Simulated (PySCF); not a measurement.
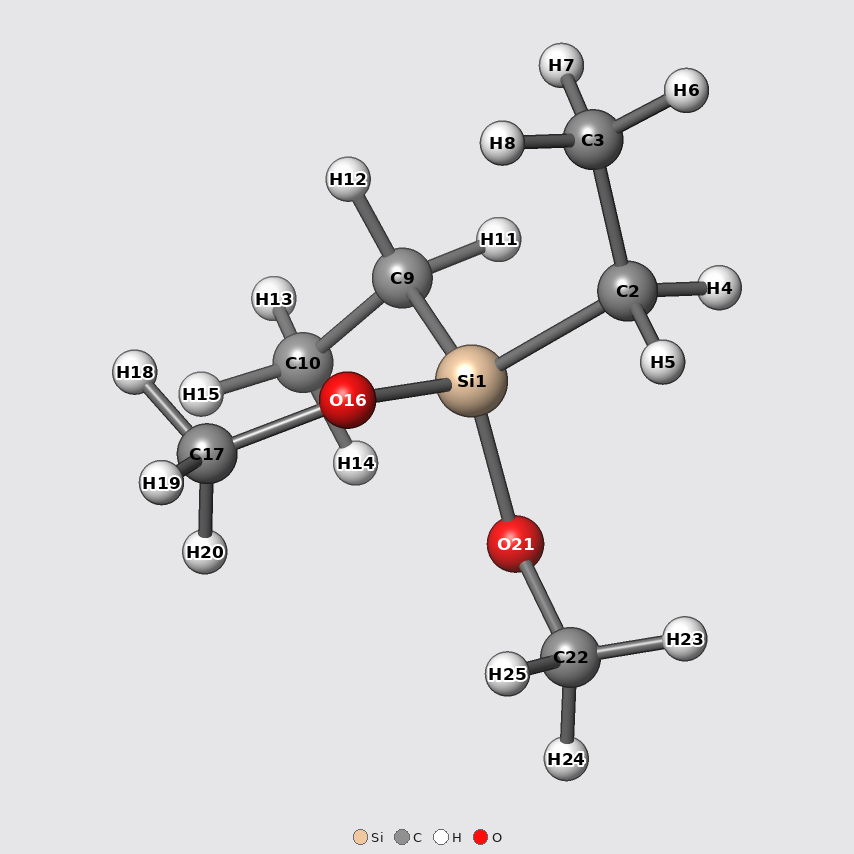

The geometry was computed by an optimisation with PBE0-D3(BJ)/def2-SVP. No frequency run is at hand to confirm it as a minimum. Electric field gradients from the ground-state density, B3LYP/pcJ-1 (PySCF 2.14.0), non-relativistic apart from any core potentials.

Give the largest field-gradient component, the quadrupole coupling constant and the asymmetry for 17O at O16 (Q = −25.6 mb), 17O at O21 (Q = −25.6 mb).

| atom | V_zz (a.u.) | e²qQ/h (MHz) | η |
| --- | --- | --- | --- |
| O16 | 1.725 | −10.37 | 0.35 |
| O21 | 1.718 | −10.33 | 0.36 |

Run time: the B3LYP/pcJ-1 indirect spin-spin coupling run behind this (25 atoms in its input) took 91 s on 2 threads of Intel Xeon 6975P-C, with a peak memory of 2.5 GiB. The host was shared, so the time is rough.
